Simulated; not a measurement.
# Bridging oxygens in 70SiO₂–16B₂O₃–7Na₂O–7K₂O (mol %) glass

A 70SiO₂–16B₂O₃–7Na₂O–7K₂O (mol %) glass at 2.33 g/cm³. 146 atoms were held at 3000 K as a melt, then quenched to 300 K at 20 K/ps, with Guillot and Sator's pair potential (2007) with the boron terms of Wang and co-workers (2018); the structure is a snapshot at 300 K.

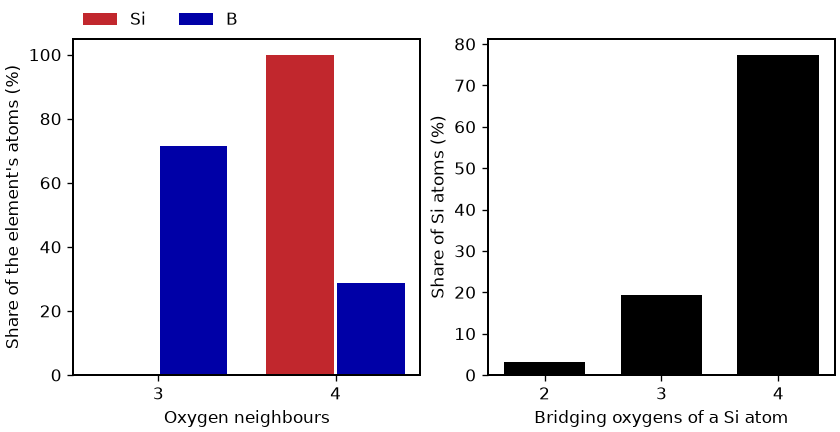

All 31 Si atoms have four oxygen neighbours. Of the 14 B atoms 10 have three oxygen neighbours and 4 have four. Bonds to Na and K aren't counted here. An oxygen bridges where it is bound to two or more Si or B atoms: 81 of the 89 oxygens do, 8 hang on one such atom. On average a Si atom has 3.74 bridging oxygens. Neighbouring units (each a Si or B atom with its oxygens) share one corner each, never an edge.

Values given without a source come from calculations.

Cost of the run (SCF, LDA, K6Na6Si31B14O89, 146 atoms, k-mesh 1×1×1, cutoff 420 eV): 28 s of wall time on 4 threads of Arm Neoverse V2, shared host.
